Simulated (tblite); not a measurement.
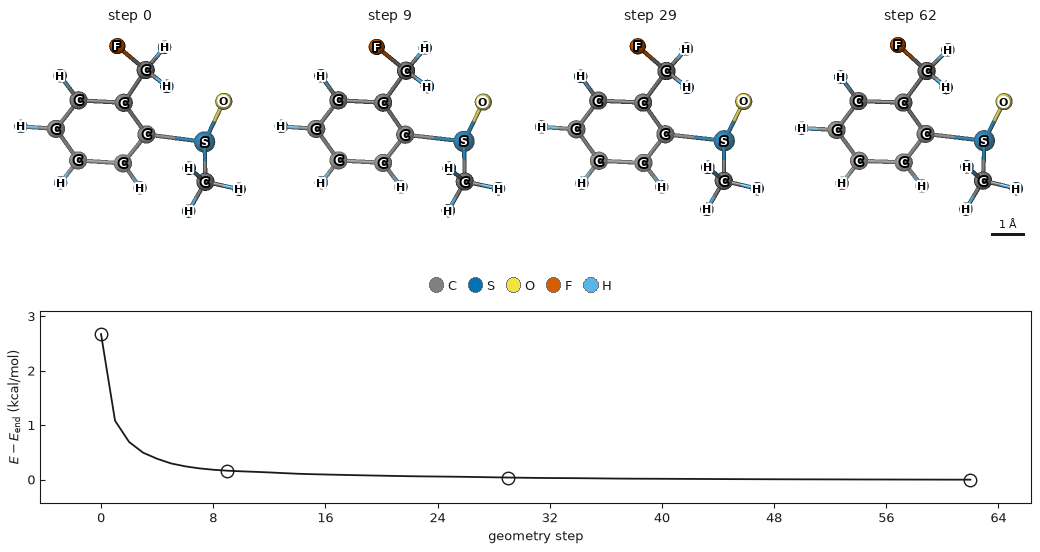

Frames of a relaxation of C$_{8}$H$_{9}$FOS, marked on the history of the run. The picture is a ball-and-stick view, seen at a tilt.

These are results of GFN2-xTB geometry optimisation, gas phase in tblite 0.8.0, not measurements. 

Q: Describe the path.

A: The energy falls by 2.67 kcal/mol in 62 geometry steps. An H atom moves most after the best rigid fit: 0.13 Å. Largest moves by element: H 0.13 Å, C 0.08 Å, F 0.08 Å, S 0.05 Å, O 0.03 Å. Some distances before and after: C–S 1.828 → 1.853 Å, C–H 1.109 → 1.084 Å, O–S 1.487 → 1.463 Å, C–S 1.812 → 1.828 Å. Among the angles between lasting bonds that change: C–S–C 96.9° → 93.4°, C–C–C 117.6° → 120.4°, C–C–F 113.3° → 111.2°. The run took 0.73 s on 2 threads of Intel(R) Xeon(R) Platinum 8375C CPU @ 2.90GHz, on a shared host. From step 0 to 9: an H atom moves most (0.05 Å), energy −2.51 kcal/mol. From step 9 to 29: an H atom moves most (0.06 Å), energy −0.13 kcal/mol. From step 29 to 62: F and H atoms move most (0.06 Å), energy −0.04 kcal/mol.

| step | E − E(0), kcal/mol |
| --- | --- |
| 0 | 0.00 |
| 1 | -1.59 |
| 2 | -1.98 |
| 3 | -2.18 |
| 4 | -2.29 |
| 5 | -2.38 |
| 6 | -2.43 |
| 7 | -2.47 |
| 8 | -2.49 |
| 9 | -2.51 |
| 10 | -2.52 |
| 13 | -2.55 |
| 15 | -2.57 |
| 18 | -2.59 |
| 21 | -2.61 |
| 24 | -2.62 |
| 26 | -2.62 |
| 29 | -2.64 |
| 32 | -2.64 |
| 35 | -2.65 |
| 37 | -2.65 |
| 40 | -2.66 |
| 43 | -2.66 |
| 46 | -2.67 |
| 48 | -2.67 |
| 51 | -2.67 |
| 54 | -2.67 |
| 57 | -2.67 |
| 59 | -2.67 |
| 62 | -2.67 |
